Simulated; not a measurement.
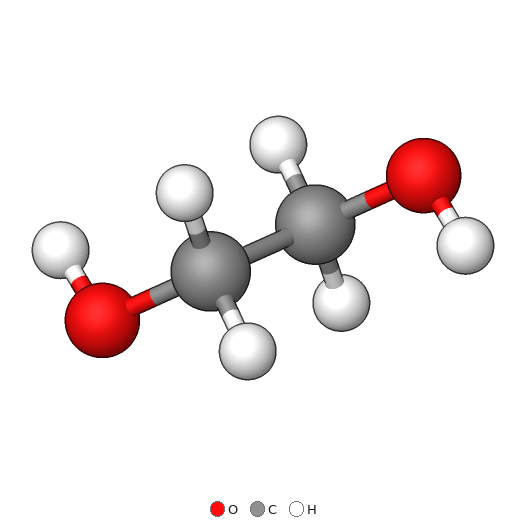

Source: calculation with the program.

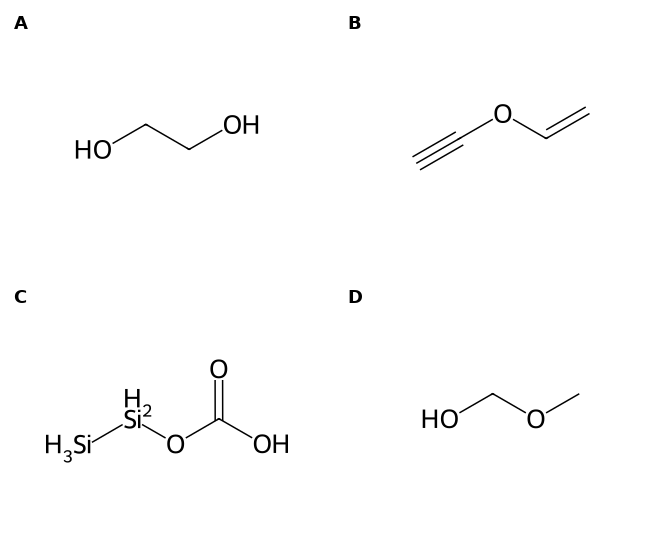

> The first picture shows one of the molecules drawn in the second. Which?

A, `OCCO`.

Cost: 4 timed runs behind this needed 18 to 26 s of wall time each, on 2 threads of AMD EPYC 7R13, plus one NVIDIA H100 GPU for one of the runs. Shared hosts and GPUs; development build.
